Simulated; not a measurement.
# Electron bands of HfS₂

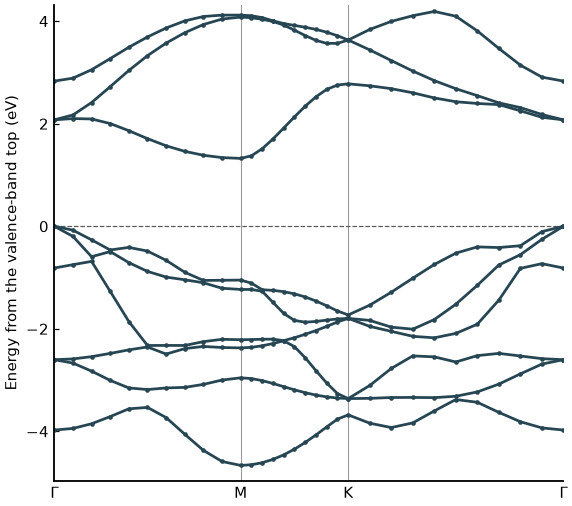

A single layer of HfS₂ with a hexagonal cell, 2.9 Å from its lowest to its highest nuclei, with a = 3.655 Å in the plane. These bands were calculated with the PBE functional (a plane-wave cutoff of 420 eV and 12 × 12 × 1 k-points). Dots are the computed points. Zero is the top of the valence band.

On the lines shown, the highest filled state is at Γ, the lowest empty one at M. That makes an indirect gap of 1.32 eV. Vertical transitions start at 2.08 eV, at Γ. The uppermost set of filled bands, six in number, spans 4.7 eV on these lines. PBE as a rule gives too small a gap, so the measured one is probably larger. Spin–orbit coupling is left out.

Cost of the run (SCF and bands, PBE, HfS2, 3 atoms, k-mesh 12×12×1, cutoff 420 eV): 12 s of wall time on 12 threads of Intel Xeon 6975P-C (Granite Rapids), shared host.
